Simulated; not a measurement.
# Random alloy of the zinc-blende GaP-GaAs line, x = 0.75 (64 atoms), relaxed: mesh and functional compared

Which bonds does the relaxation leave, and how do the Kohn-Sham gap, forces and pressure change with k-mesh and functional?

Calculated with an electronic-structure code: Kohn-Sham DFT, PBE, PAW (set soft_2), plane waves; cutoff 420 eV, Γ point, fermi-dirac smearing of 0.025 eV.

**The cell**

The cell holds 64 atoms: 32 Ga, 8 P and 24 As. Cell: a = 11.380 Å, b = 11.380 Å, c = 11.380 Å, α = 90.0°, β = 90.0°, γ = 90.0°. It derives from GaP (zinc-blende GaP-GaAs) and GaAs, repeated 2×2×2. Zinc-blende GaP-GaAs: 64 atoms, 24 of 32 P sites given to As at random, cell and internal coordinates interpolated linearly between the end members (Vegard's rule); not relaxed, displaced by a Gaussian of 0.02 Å. Lattice constants are starting values near those of PBE.

Cell and atoms were relaxed with PBE. The walk converged after 3 steps by the program's count, with a largest force component of 0.0121 eV/Å; it began at an r.m.s. force component of 0.31 eV/Å. The edges went from 11.380, 11.380, 11.380 to 11.375, 11.376, 11.374 Å, and the volume from 23.028 to 22.997 Å³ an atom (-0.1 %).

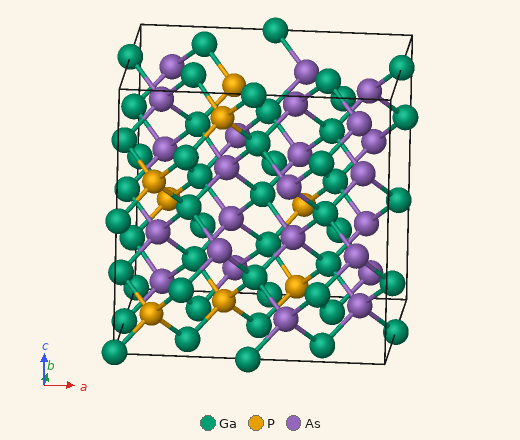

The relaxed cell. Bonds to atoms that aren't drawn are left out. Some periodic images of atoms are drawn too.

The input of the reference single point:

```yaml
crystal:
  lattice:
    - [11.37475, -8.0e-05, -0.00075]
    - [-8.0e-05, 11.37585, -9.0e-05]
    - [-0.00075, -9.0e-05, 11.37428]
  atoms:
    - { symbol: Ga, position: [0.00391, 0.00307, 0.00383] }
    - { symbol: P, position: [0.12756, 0.125, 0.12503] }
    - { symbol: Ga, position: [0.00335, 0.24653, 0.24638] }
    - { symbol: As, position: [0.12645, 0.37319, 0.37385] }
    [... 58 atom lines left out ...]
    - { symbol: Ga, position: [0.74694, 0.75392, 0.49717] }
    - { symbol: As, position: [0.87619, 0.87623, 0.62312] }
kpoints:
  mp_grid: { grid: [1, 1, 1] }
hamiltonian:
  xc: pbe
scf:
  occupations: { method: fermi_dirac, width: 0.025 }
output:
  forces: true
  stress: true
  populations: true
  dos:
    method: { smearing: { sigma: 0.08 } }
    de: 0.05
    projected: { site_lists: { As: [As], Ga: [Ga], P: [P] } }
  eigenvalues: true
  write_density: true
  write_potential: true
  volumetric_format: npy
```

**Bonds after relaxation**

Bonds by pair of elements; cutoffs follow the first minimum of g(r), held within bounds set by covalent radii, and pairs that aren't listed don't count as bonded:

```tsv
pair A-B	cutoff (Å)	bonds	mean length (Å)	spread (Å)	shortest (Å)	B about A	A about B
Ga-As	2.88	96	2.48	0.007	2.46	3	4
Ga-P	2.83	32	2.41	0.008	2.40	1	4
```

How many atoms have how many bonded neighbours:

```tsv
element	mean	4
As	4	24
Ga	4	32
P	4	8
```

**Levels of theory**

Single points at the relaxed geometry:

```
functional  k-mesh  Kohn-Sham gap (eV)  pressure (GPa)  r.m.s. force component (eV/Å)  SCF cycles     time
       PBE   1×1×1               0.458            0.00                          0.004           9     35 s
       PBE   2×2×2               0.473           -0.17                          0.012           8  6.5 min
     HSE06   1×1×1               1.399           -2.06                          0.014          25   11 min
    r2SCAN   1×1×1               0.946           -2.63                          0.015           9     75 s
    PBEsol   1×1×1               0.384           -2.85                          0.008           8     31 s
```

The gap is that between the highest filled and lowest empty Kohn-Sham level on the run's k-points. Cutoffs: 420 eV for PBE, HSE06 and PBEsol; 500 eV for r2SCAN. Times come from shared hosts and are rough.

**Findings**

The Kohn-Sham gap is 0.46 eV with PBE on the 1×1×1 mesh and 0.47 eV on 2×2×2. On the 1×1×1 mesh HSE06 changes the gap by +0.94 eV against PBE. Carrying that shift over to the 2×2×2 mesh gives 0.47 + 0.94 = 1.41 eV, an estimate that takes the shift to be alike at all k-points. On the reference's mesh the gap changes with r2SCAN by +0.49 eV and PBEsol by -0.07 eV. Against the reference the pressure changes with HSE06 by -2.1 GPa, r2SCAN by -2.6 GPa and PBEsol by -2.8 GPa; a negative change means a smaller volume than PBE would take. The denser mesh moves the energy by -89.4 meV/atom and the pressure by -0.17 GPa, so the reference mesh, on which the relaxation ran, isn't converged.

Limits: All single points share the geometry relaxed with PBE. One random arrangement of the atoms on their sites. In some runs the program notes that it cut back its work space to fit the memory limit, the exchange threshold is loose for the stress and the SCF threshold is loose for the stress. Spin–orbit coupling is left out; it splits the top valence bands of compounds with Ge, As, Se, Sb or Te and narrows their gaps.

Wall times in the study that this comes from, which may hold more runs than are used here (Ga4As3P, 64 atoms), all on 4 threads of Arm Neoverse V2, shared host:

| run | level | k-mesh | cutoff | wall time |
| --- | --- | --- | --- | --- |
| SCF | PBE | 1×1×1 | 420 eV | 21 s |
| cell relaxation | PBE | 1×1×1 | 420 eV | 80 s |
| SCF and DOS | PBE | 1×1×1 | 420 eV | 35 s |
| SCF and DOS | PBE | 2×2×2 | 420 eV | 6.5 min |
| SCF and DOS | HSE06 | 1×1×1 | 420 eV | 11 min |
| SCF and DOS | r2SCAN | 1×1×1 | 500 eV | 75 s |
| SCF and DOS | PBEsol | 1×1×1 | 420 eV | 31 s |

[Logs are printed without paths, hosts, clocks, repeated set-up lines and the standing remarks that a program may print on its own settings, such as how far it seeks lower states.]

[Hosts, paths, dates, database ids (printed as entryN), source tags and the programs' standing remarks are cut or masked in the printed files.]
